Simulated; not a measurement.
# ZrSbH: one candidate of a structure search, part 3 of 3

Where does this trial cell of ZrSbH go when cell and atoms are let free?

DFT PBE, scalar-relativistic, plane waves, PAW. Earlier steps stand in the parts before.

## 4. Coarse relaxation, continued

The end of the coarse run is made exact in the group found at a tolerance of 0.06 Å and reduced to its primitive cell.

input.yaml reads:

```yaml
crystal:
  lattice:
    - [5.5083812927, 0.0, 0.0]
    - [0.0, 5.5083812927, 0.0]
    - [0.0, 0.0, 7.4192791656]
  atoms:
    - { symbol: Zr, position: [0.0, 0.0, 0.0] }
    - { symbol: Zr, position: [0.0, 0.0, 0.5] }
    - { symbol: Sb, position: [0.5, 0.0, 0.5] }
    - { symbol: Sb, position: [0.0, 0.5, 0.0] }
    - { symbol: H, position: [0.0, 0.0, 0.25] }
    - { symbol: H, position: [0.0, 0.0, 0.75] }
basis:
  ecutwfc: 420
kpoints:
  mp_grid: { grid: [4, 4, 4] }
hamiltonian:
  xc: pbe
scf:
  occupations: { method: gaussian, width: 0.1 }
  lower_state_search: "off"
output:
  forces: true
  stress: true
  eigenvalues: true
relax:
  adjacent_minimum: "off"
  f_tol: 0.04
  max_steps: 70
  cell: { stress_tol: 0.4 }
```

On the command line:

```
$ dft run input.yaml --threads 1 --pin off --max-ram 2048MiB --backend cpu --events-out ev --progress --plain --runs-dir out
```

What it wrote, shortened:

```text
Warning: RAYON_NUM_THREADS=1 ignored (pool sized by the plan → 1); use --threads N
[...]
Pseudopotentials: kind: paw
Pseudopotential: Zr, paw, valence charge 12, recommended cutoff 420 eV (normal), Zr.paw
Pseudopotential: Sb, paw, valence charge 15, recommended cutoff 420 eV (normal), Sb.paw
Pseudopotential: H, paw, valence charge 1, recommended cutoff 420 eV (normal), H.paw
Functional definition: PBE
[...]
Crystal: 6 atoms, lattice volume = 225.118 Å³
[...]
  F+E_penalty+E_count = -21364.58682648 eV   max|allowed force component| = 4.066e-20 eV/Å   (the final SCF, on the basis selected at the relaxed cell)
  cell:  # Å, volume = 225.1177 Å³
    - [5.5083812927, 0.0, 0.0]
    - [0.0, 5.5083812927, 0.0]
    - [0.0, 0.0, 7.4192791656]
  atoms:
    - { symbol: Zr, position: [0.0, 0.0, 0.0] }
    - { symbol: Zr, position: [0.0, 0.0, 0.5] }
    - { symbol: Sb, position: [0.5, 0.0, 0.5] }
    - { symbol: Sb, position: [0.0, 0.5, 0.0] }
    - { symbol: H, position: [0.0, 0.0, 0.25] }
    - { symbol: H, position: [0.0, 0.0, 0.75] }
```

It took 14 s on 1 thread of Arm Neoverse V2, shared host; peak memory 0.48 GiB.

Relaxation path:

```
step  E - E(step 1) (eV/cell)  largest force component (eV/Å)  pressure (GPa)  volume (Å³)
   1                   0.0000                          0.0000           -0.06       225.12
   2                   0.0000                          0.0000           -0.06       225.12
```

Step 1 is the start. Step 2 repeats the geometry before it on a plane-wave basis chosen anew for that cell, so its energy need not be comparable with the rows above.

|  | before | after | change |
| --- | --- | --- | --- |
| a (Å) | 5.508 | 5.508 | 0.0 % |
| b (Å) | 5.508 | 5.508 | 0.0 % |
| c (Å) | 7.419 | 7.419 | 0.0 % |
| volume (Å³/atom) | 37.52 | 37.52 | 0.0 % |
| shortest distance (Å) | 1.855 | 1.855 | 0.0 % |
| space group (0.01 Å) | P4_2/mmc | P4_2/mmc | same |

Forces and stress were held to the start's 16 operations: a distortion of lower symmetry was not tested.

## 5. Spin check on a coarse mesh

input.yaml, as its differences from that of step 4:

```diff
@@ -6,4 +6,4 @@
   atoms:
-    - { symbol: Zr, position: [0.0, 0.0, 0.0] }
-    - { symbol: Zr, position: [0.0, 0.0, 0.5] }
+    - { symbol: Zr, position: [0.0, 0.0, 0.0], spin: 1.0 }
+    - { symbol: Zr, position: [0.0, 0.0, 0.5], spin: 1.0 }
     - { symbol: Sb, position: [0.5, 0.0, 0.5] }
@@ -25,6 +25,4 @@
   eigenvalues: true
-relax:
-  adjacent_minimum: "off"
-  f_tol: 0.04
-  max_steps: 70
-  cell: { stress_tol: 0.4 }
+  populations: true
+magnetization:
+  spin_polarized: true
```

On the command line:

```
$ dft run input.yaml --threads 1 --pin off --max-ram 2048MiB --backend cpu --events-out ev --progress --plain --runs-dir out
```

What it wrote, shortened:

```text
[...]
SCF converged after 17 iterations
Magnetization: -0.0000 μB (28.0000 up, 28.0000 down)
Absolute magnetization: 0.0000 μB (∫|ρ↑−ρ↓|, with the PAW one-centre terms)
Spin contamination: 0.0000 ħ² per cell (⟨S²⟩ above its minimum at these occupations)
[...]
        0.000000       0.000000      -0.087733
  P = ⅓ Tr σ = -0.0598 GPa (-0.598 kbar)
--- Band table (eV; the first three rows and the last of 36) ---
[...]
--- Löwdin populations: 6 sites ---
  site symbol       q [e]    m [muB]
     0     Zr     11.2932    -0.0000
     1     Zr     11.2932    -0.0000
     2     Sb     15.3607     0.0000
     3     Sb     15.3607     0.0000
     4      H      1.2712     0.0000
     5      H      1.2712     0.0000
  spilling = 0.002675 (of n_electrons = 56.000000)
```

Run time: 27 s. Hardware: 1 thread of Arm Neoverse V2, shared host; peak memory 0.58 GiB.

Per atom:

```csv
atom,Löwdin electrons
Zr1,11.29
Zr2,11.29
Sb3,15.36
Sb4,15.36
H5,1.27
H6,1.27
```

The same cell is solved with trial moments on Zr. The largest site moment that stays is 0.00 μB and the cell's total 0.00 μB. The workflow keeps spin only above 0.25 μB on a site, so the next run goes without spin.

## 6. Relaxation on the finer mesh

The end of the coarse run is made exact in the group found at a tolerance of 0.06 Å and reduced to its primitive cell.

input.yaml reads:

```yaml
crystal:
  lattice:
    - [5.5083812927, 0.0, 0.0]
    - [0.0, 5.5083812927, 0.0]
    - [0.0, 0.0, 7.4192791656]
  atoms:
    - { symbol: Zr, position: [0.0, 0.0, 0.0] }
    - { symbol: Zr, position: [0.0, 0.0, 0.5] }
    - { symbol: Sb, position: [0.5, 0.0, 0.5] }
    - { symbol: Sb, position: [0.0, 0.5, 0.0] }
    - { symbol: H, position: [0.0, 0.0, 0.25] }
    - { symbol: H, position: [0.0, 0.0, 0.75] }
basis:
  ecutwfc: 420
kpoints:
  mp_grid: { grid: [8, 8, 6] }
hamiltonian:
  xc: pbe
scf:
  occupations: { method: gaussian, width: 0.1 }
output:
  forces: true
  stress: true
  eigenvalues: true
  write_density: true
  write_potential: true
  elf: true
  volumetric_format: npy
relax:
  adjacent_minimum: "off"
  f_tol: 0.01
  max_steps: 80
  cell: { stress_tol: 0.05 }
```

On the command line:

```
$ dft run input.yaml --threads 1 --pin off --max-ram 2048MiB --backend cpu --events-out ev --progress --plain --runs-dir out
```

What it wrote:

```text
Warning: RAYON_NUM_THREADS=1 ignored (pool sized by the plan → 1); use --threads N
[... 10 set-up lines as earlier in the session ...]
Crystal: 6 atoms, lattice volume = 225.118 Å³
Basis set: ecut = 420 eV, 4373 PW (Γ), exchange–correlation on 80×80×100 points (8 copies of the dense FFT grid, shifted against one another)
Bands: 34, of which v1, the nominal top of the filled ones, is band 28 counted from 1 (27 counted from 0)
[... 1 set-up line as earlier in the session ...]
Space group: P42/mmc (ITA 131), of the structure as read, at distance tolerance 6.1e-5 Å
k-points: 60 of 384
[... 10 set-up lines as earlier in the session ...]
SCF iter   1: F=—  HF=-21364.641001 eV  |F-HF|=—  |Δ(HF+E_count)|=         —  Δρ=5.04e-3  dr2=7.82e-2  ethr=1.77e-3  ⟨swp⟩=6.1  Hψ=8298  notcnv=0
preconditioner: auto → LDOS  [metal: Δε(μ)=0.016 eV  Ē_g=4.252 eV  σ=0.100 eV  W_gap=0.09  n_scr=36 (ndim 8)  ℏωp=11.1 eV  f_vac=0.214  D(μ)=1.59/eV (n_scr^D=2)  β→1.0]
SCF iter   2: F=—  HF=-21364.647957 eV  |F-HF|=—  |Δ(HF+E_count)|=   6.96e-3  Δρ=2.47e-3  dr2=4.21e-2  ethr=1.40e-4  ⟨swp⟩=2.0  Hψ=3347  notcnv=0  defer=48
SCF iter   3: F=—  HF=-21364.644004 eV  |F-HF|=—  |Δ(HF+E_count)|=   3.95e-3  Δρ=1.33e-3  dr2=1.31e-2  ethr=7.51e-5  ⟨swp⟩=2.0  Hψ=2556  notcnv=0  defer=48
SCF iter   4: F=—  HF=-21364.642618 eV  |F-HF|=—  |Δ(HF+E_count)|=   1.39e-3  Δρ=3.35e-4  dr2=7.57e-4  ethr=2.33e-5  ⟨swp⟩=1.9  Hψ=2207  notcnv=0  defer=48
SCF iter   5: F=—  HF=-21364.642557 eV  |F-HF|=—  |Δ(HF+E_count)|=   6.08e-5  Δρ=6.44e-5  dr2=2.01e-5  ethr=1.35e-6  ⟨swp⟩=2.0  Hψ=2514  notcnv=0  defer=48
SCF iter   6: F=—  HF=-21364.642473 eV  |F-HF|=—  |Δ(HF+E_count)|=   8.37e-5  Δρ=1.18e-5  dr2=5.59e-7  ethr=3.60e-8  ⟨swp⟩=2.0  Hψ=3186  notcnv=0  defer=41
SCF iter   7: F=-21364.642473 eV  HF=-21364.642473 eV  |F-HF|=2.32e-9  |Δ(HF+E_count)|=   1.49e-7  Δρ=2.33e-6  dr2=1.88e-8  ethr=1.79e-10  ⟨swp⟩=12.7  Hψ=14580  notcnv=0
SCF 1 converged in 7 iterations: F = -21364.642473 eV  dr2 = 1.88e-8
relax step   1: F+E_penalty+E_count = -21364.64247324 eV  Δ(F+E_penalty+E_count) = +0.000e0 eV  max|allowed force component| = 8.132e-20 eV/Å  Δτ_max = 0.0000 Å  P = +0.002 GPa  Ω = 225.118 Å³  (7 SCF iters, dr2 threshold 1.00e-7 eV, accepted)
Crystal: 6 atoms, lattice volume = 225.039 Å³
[... 2 set-up lines as earlier in the session ...]
iter 1 solved again at ethr=3.99e-7 eV; its pass at ethr=3.10e-3 eV (dr2=2.23e-4 eV) is discarded
SCF iter   1: F=—  HF=-21364.642931 eV  |F-HF|=—  |Δ(HF+E_count)|=         —  Δρ=3.12e-4  dr2=2.84e-4  ethr=3.99e-7  ⟨swp⟩=3.0  Hψ=10934  notcnv=0
preconditioner: auto → LDOS  [metal: Δε(μ)=0.003 eV  Ē_g=4.245 eV  σ=0.100 eV  W_gap=0.02  n_scr=36 (ndim 8)  ℏωp=11.1 eV  f_vac=0.220  D(μ)=1.71/eV (n_scr^D=6)  β→1.0]
SCF iter   2: F=—  HF=-21364.642857 eV  |F-HF|=—  |Δ(HF+E_count)|=   7.44e-5  Δρ=1.73e-4  dr2=7.42e-5  ethr=3.99e-7  ⟨swp⟩=2.0  Hψ=3727  notcnv=0
SCF iter   3: F=—  HF=-21364.642901 eV  |F-HF|=—  |Δ(HF+E_count)|=   4.47e-5  Δρ=2.86e-5  dr2=5.40e-6  ethr=1.32e-7  ⟨swp⟩=2.0  Hψ=3280  notcnv=0
SCF iter   4: F=—  HF=-21364.642752 eV  |F-HF|=—  |Δ(HF+E_count)|=   1.49e-4  Δρ=9.13e-6  dr2=4.45e-7  ethr=9.65e-9  ⟨swp⟩=2.0  Hψ=2400  notcnv=0
SCF iter   5: F=-21364.642753 eV  HF=-21364.642753 eV  |F-HF|=3.20e-9  |Δ(HF+E_count)|=   5.05e-8  Δρ=2.48e-6  dr2=1.58e-8  ethr=1.28e-10  ⟨swp⟩=9.7  Hψ=12949  notcnv=0
SCF 2 converged in 5 iterations: F = -21364.642753 eV  dr2 = 1.58e-8
relax step   2: F+E_penalty+E_count = -21364.64275252 eV  Δ(F+E_penalty+E_count) = -2.793e-4 eV  max|allowed force component| = 1.159e-28 eV/Å  Δτ_max = 0.0000 Å  P = +0.029 GPa  Ω = 225.039 Å³  energy of the carried Pulay correction = +1.153e-6 eV  (5 SCF iters, dr2 threshold 7.18e-8 eV, accepted)
Crystal: 6 atoms, lattice volume = 225.218 Å³
iter 1 solved again at ethr=7.46e-8 eV; its pass at ethr=3.10e-3 eV (dr2=4.18e-5 eV) is discarded
SCF iter   1: F=—  HF=-21364.642869 eV  |F-HF|=—  |Δ(HF+E_count)|=         —  Δρ=9.48e-5  dr2=4.88e-5  ethr=7.46e-8  ⟨swp⟩=2.8  Hψ=10040  notcnv=0
preconditioner: auto → LDOS  [metal: Δε(μ)=0.003 eV  Ē_g=4.245 eV  σ=0.100 eV  W_gap=0.02  n_scr=36 (ndim 8)  ℏωp=11.1 eV  f_vac=0.221  D(μ)=1.71/eV (n_scr^D=6)  β→1.0]
SCF iter   2: F=—  HF=-21364.642941 eV  |F-HF|=—  |Δ(HF+E_count)|=   7.23e-5  Δρ=1.10e-4  dr2=7.94e-5  ethr=7.46e-8  ⟨swp⟩=2.2  Hψ=3667  notcnv=0
SCF iter   3: F=—  HF=-21364.642936 eV  |F-HF|=—  |Δ(HF+E_count)|=   4.54e-6  Δρ=2.26e-5  dr2=3.91e-6  ethr=7.46e-8  ⟨swp⟩=2.0  Hψ=2644  notcnv=0
SCF iter   4: F=—  HF=-21364.642778 eV  |F-HF|=—  |Δ(HF+E_count)|=   1.58e-4  Δρ=2.61e-6  dr2=1.85e-8  ethr=6.99e-9  ⟨swp⟩=2.0  Hψ=2411  notcnv=0
SCF iter   5: F=-21364.642778 eV  HF=-21364.642778 eV  |F-HF|=6.55e-11  |Δ(HF+E_count)|=   2.84e-9  Δρ=7.51e-7  dr2=1.13e-9  ethr=1.65e-11  ⟨swp⟩=8.7  Hψ=12681  notcnv=0
SCF 3 converged in 5 iterations: F = -21364.642778 eV  dr2 = 1.13e-9
relax step   3: F+E_penalty+E_count = -21364.64277808 eV  Δ(F+E_penalty+E_count) = -2.556e-5 eV  max|allowed force component| = 1.626e-19 eV/Å  Δτ_max = 0.0000 Å  P = -0.001 GPa  Ω = 225.218 Å³  energy of the carried Pulay correction = -3.374e-5 eV  (5 SCF iters, dr2 threshold 9.25e-9 eV, accepted)
Initial wavefunctions: pseudopotential atomic-orbital guess (no wavefunctions were taken with the density)
iter 1 solved again at ethr=5.11e-8 eV; its pass at ethr=3.10e-3 eV (dr2=2.86e-5 eV) is discarded
SCF iter   1: F=—  HF=-21364.642870 eV  |F-HF|=—  |Δ(HF+E_count)|=         —  Δρ=1.32e-5  dr2=1.59e-8  ethr=5.11e-8  ⟨swp⟩=3.8  Hψ=15277  notcnv=0
SCF iter   2: F=—  HF=-21364.642815 eV  |F-HF|=—  |Δ(HF+E_count)|=   5.50e-5  Δρ=2.51e-6  dr2=7.95e-9  ethr=2.84e-11  ⟨swp⟩=3.0  Hψ=4192  notcnv=0
SCF iter   3: F=—  HF=-21364.642815 eV  |F-HF|=—  |Δ(HF+E_count)|=   6.37e-8  Δρ=1.00e-6  dr2=4.71e-10  ethr=1.42e-11  ⟨swp⟩=2.0  Hψ=2794  notcnv=0
SCF iter   4: F=—  HF=-21364.642815 eV  |F-HF|=—  |Δ(HF+E_count)|=   6.45e-8  Δρ=1.97e-7  dr2=2.17e-10  ethr=1.00e-12  ⟨swp⟩=2.0  Hψ=3678  notcnv=0
SCF iter   5: F=-21364.642815 eV  HF=-21364.642815 eV  |F-HF|=3.27e-11  |Δ(HF+E_count)|=  3.27e-11  Δρ=7.57e-8  dr2=4.18e-11  ethr=1.00e-12  ⟨swp⟩=5.2  Hψ=10129  notcnv=0
SCF 4 converged in 5 iterations: F = -21364.642815 eV  dr2 = 4.18e-11
relax step   4: F+E_penalty+E_count = -21364.64281496 eV  Δ(F+E_penalty+E_count) = -3.688e-5 eV  max|allowed force component| = 5.421e-20 eV/Å  Δτ_max = 0.0000 Å  P = -0.001 GPa  Ω = 225.218 Å³  stress off target by 1.26e-3 GPa  SCF on the basis re-selected at this cell (its energy is not comparable with the rows above)  (5 SCF iters)
basis re-selected at this cell: Δ(F+E_penalty+E_count) = -3.688e-5 eV, ΔP = -0.000 GPa vs the last step (what re-selecting the basis moved, of the pressure what is left beyond the Pulay correction that the steps carried, after the strain that the cell walked since its last selection, with what the two solves' SCF thresholds leave and, on support functions, any second-order correction that the steps lacked; it is no measure of the basis error at this ecutwfc). This SCF's stress stands 1.26e-3 GPa from its target on what of the cell is left free (relax.cell.stress_tol is 5.00e-2 GPa) and its largest allowed force component is 5.42e-20 eV/Å (relax.f_tol is 1.00e-2 eV/Å): within both
SCF converged after 5 iterations
Free energy (F): -21364.642815 eV
Harris-Foulkes:  -21364.642815 eV  (|F-HF|=3.27e-11)
Internal energy: -21364.634273 eV  (E = F + TS)
E sigma→0 (E₀):  -21364.638544 eV
Entropy (-TS):   -0.008542 eV (-1.424 meV/atom)
Fermi energy:    3.421879 eV
--- Per-component energies (eV) ---
  E_band       = -969.195333
  E_kinetic    = 1102.560498
  E_local      = -7144.304673  (includes V_loc(G=0)·N_el)
  E_nonlocal   = 888.110460
  E_hartree    = 2963.961273
  E_xc         = -612.737480
  E_vxc        = -590.011162  (∫ρ·V_xc dr)
  E_paw        = -15061.133965  (= ΣΔE_a)
  E_vpaw       = -1153.470342  (= ΣTr[D̂ρ^β])
  E_aug_tail   = -0.002615  (compensation charges beyond the density's cutoff)
  E_ewald      = -3501.087772
  E_smearing   = -0.008542  (= −TS)
  E_closure    = 0.000000  (closes the sum)
  Σ components = -21364.642815   (vs F -21364.642815, Δ=0.00e0)
--- Forces (eV/Å), atoms counted from 1 ---
  atom   1  Zr    -0.00000000     0.00000000     0.00000000
  atom   2  Zr     0.00000000     0.00000000     0.00000000
  atom   3  Sb     0.00000000     0.00000000     0.00000000
  atom   4  Sb     0.00000000     0.00000000     0.00000000
  atom   5  H      0.00000000     0.00000000    -0.00000000
  atom   6  H      0.00000000     0.00000000     0.00000000
  max |Σ_I F_I| component: 1.30e-29 eV/Å
--- Stress (GPa, compression-positive) ---
       -0.001261       0.000000       0.000000
        0.000000      -0.001261       0.000000
        0.000000       0.000000      -0.001122
  P = ⅓ Tr σ = -0.0012 GPa (-0.012 kbar)
--- Band table (eV; the first three rows and the last of 60) ---
  k-point 0: bands = ["-46.4043", "-46.3941", "-24.6911", "-24.6911", "-24.6810", "-24.6810", "-24.6661", "-24.6661", "-24.5917", "-24.5917", "-24.5611", "-24.5611", "-24.5255", "-24.5253", "-24.4942", "-24.2924", "-24.2223", "-24.2223", "-5.2661", "-4.9782", "-2.3117", "0.1934", "2.6919", "2.6919", "3.2768", "3.2768", "3.4644", "3.5675", "3.5675", "3.6078", "3.6830", "3.7002", "3.8440", "4.1235"]
  k-point 1: bands = ["-46.4036", "-46.3948", "-24.6911", "-24.6911", "-24.6810", "-24.6810", "-24.6661", "-24.6661", "-24.5917", "-24.5917", "-24.5611", "-24.5611", "-24.5255", "-24.5254", "-24.4810", "-24.3062", "-24.2224", "-24.2224", "-5.2440", "-4.9953", "-2.1841", "-0.0250", "2.6899", "2.6899", "3.1687", "3.1886", "3.2436", "3.2436", "3.6682", "3.6682", "3.8616", "3.9745", "4.0134", "4.1035"]
  k-point 2: bands = ["-46.4017", "-46.3966", "-24.6911", "-24.6911", "-24.6810", "-24.6810", "-24.6661", "-24.6661", "-24.5917", "-24.5917", "-24.5611", "-24.5611", "-24.5254", "-24.5254", "-24.4446", "-24.3437", "-24.2224", "-24.2224", "-5.1861", "-5.0433", "-1.8127", "-0.5801", "2.6864", "2.6864", "2.8469", "2.8827", "3.2016", "3.2016", "3.8978", "3.8978", "3.9104", "4.0499", "4.2411", "4.3150"]
  k-point 59: bands = ["-46.3986", "-46.3986", "-24.8712", "-24.8712", "-24.7314", "-24.7314", "-24.6661", "-24.6661", "-24.6617", "-24.6617", "-24.6274", "-24.6274", "-24.4838", "-24.4838", "-24.3570", "-24.3570", "-23.9152", "-23.9152", "-4.4741", "-4.4741", "-1.3490", "-1.3490", "0.5943", "0.5943", "1.8722", "1.8722", "1.9129", "1.9129", "3.9944", "3.9944", "4.3772", "4.3772", "5.8020", "5.8020"]
--- Relaxed structure (3 steps of the walk, 3 accepted, 1 SCFs on fresh bases) ---
  F+E_penalty+E_count = -21364.64281496 eV   max|allowed force component| = 5.421e-20 eV/Å   (the final SCF, on the basis selected at the relaxed cell)
  cell:  # Å, volume = 225.2178 Å³
    - [5.503904848110256, 8.719627197590026e-35, 0.0]
    - [8.719627197590026e-35, 5.503904848110256, 0.0]
    - [0.0, 0.0, 7.43465714389327]
  atoms:
    - { symbol: Zr, position: [2.003124521234822e-36, -6.8857405417447e-37, -1.6900033182343613e-38] }
    - { symbol: Zr, position: [5.554117990696551e-36, -1.6104665895154962e-36, 0.49999999999999994] }
    - { symbol: Sb, position: [0.5, -4.837090463209072e-37, 0.49999999999999994] }
    - { symbol: Sb, position: [-1.8210222920316567e-35, 0.5, -1.6900033182343613e-38] }
    - { symbol: H, position: [4.324927943575184e-36, -5.178532142965023e-37, 0.24999999999999997] }
    - { symbol: H, position: [5.417541318794177e-36, -5.178532142965023e-37, 0.7499999999999998] }
```

Wall time 94 s (1 thread of Arm Neoverse V2, shared host); peak memory 0.67 GiB.

The steps of the relaxation:

```
step  E - E(step 1) (eV/cell)  largest force component (eV/Å)  pressure (GPa)  volume (Å³)
   1                   0.0000                          0.0000            0.00       225.12
   2                  -0.0003                          0.0000            0.03       225.04
   3                  -0.0003                          0.0000            0.00       225.22
   4                  -0.0003                          0.0000            0.00       225.22
```

Step 1 is the start. Step 4 repeats the geometry before it on a plane-wave basis chosen anew for that cell, so its energy need not be comparable with the rows above.

|  | before | after | change |
| --- | --- | --- | --- |
| a (Å) | 5.508 | 5.504 | -0.1 % |
| b (Å) | 5.508 | 5.504 | -0.1 % |
| c (Å) | 7.419 | 7.435 | +0.2 % |
| volume (Å³/atom) | 37.52 | 37.54 | 0.0 % |
| shortest distance (Å) | 1.855 | 1.859 | +0.2 % |
| space group (0.01 Å) | P4_2/mmc | P4_2/mmc | same |

The run keeps the 16 symmetry operations of the start, so it could not have lowered the symmetry.

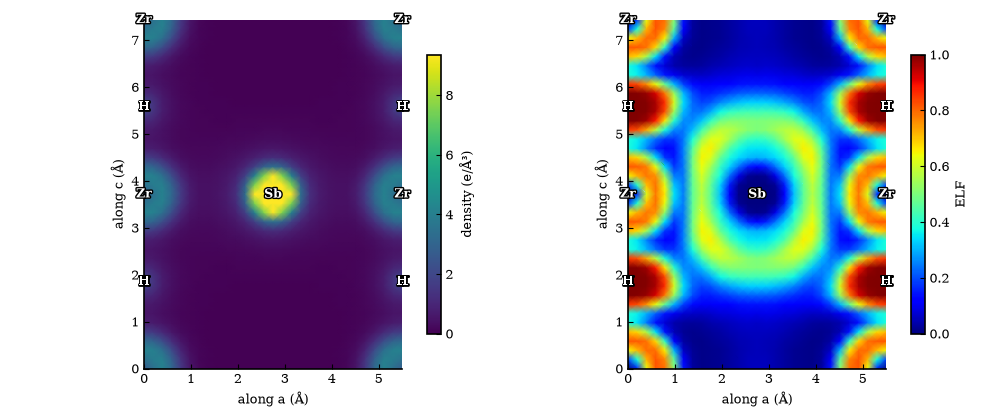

Density (left) and ELF (right) in a lattice plane of the grid's cell (edges 5.50 and 7.43 Å, at 1.000 of the third edge), which holds Zr and Sb and H. Only atoms in the plane are labelled; the density scale stops at 9.36 e/Å³. Both are smooth fields of the valence electrons: close to the nuclei they are not physical.

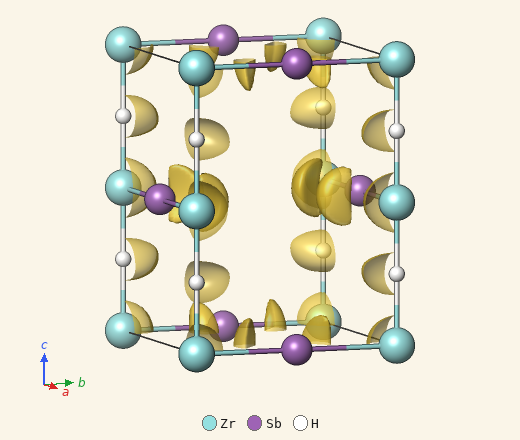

Surface of ELF = 0.71, drawn in one cell.

Outside the cores ELF peaks at 1.00 at H; 0.77 beside Sb, off the lines to its neighbours, 1.5 Å from Sb.

## 7. Outcome

This closing draws on all 3 parts. Changes of volume or cell count from the first structure of part 1.

| quantity | value |
| --- | --- |
| symmetry at the end (tolerance 0.05 Å) | space group P4_2/mmc (No. 131) |
| conventional cell | a = 5.504 Å, b = 5.504 Å, c = 7.435 Å, α = 90.00°, β = 90.00°, γ = 90.00° |
| volume | 37.54 Å³/atom |
| energy over the elements (uncorrected; H, N, O, F and Cl as molecules) | +0.63 eV/atom |
| gap on the mesh | none (metal) |

**Reading.** The space group P4_2/mmc (No. 131) is kept, and the volume per atom grows by 43.7 % from the first guess. The formation energy is positive, so the separate elements lie lower. No finished test with a distortion of lower symmetry is shown, so the end may be a saddle point. The runs treat Sb without spin-orbit coupling. Other magnetic orders were not searched.
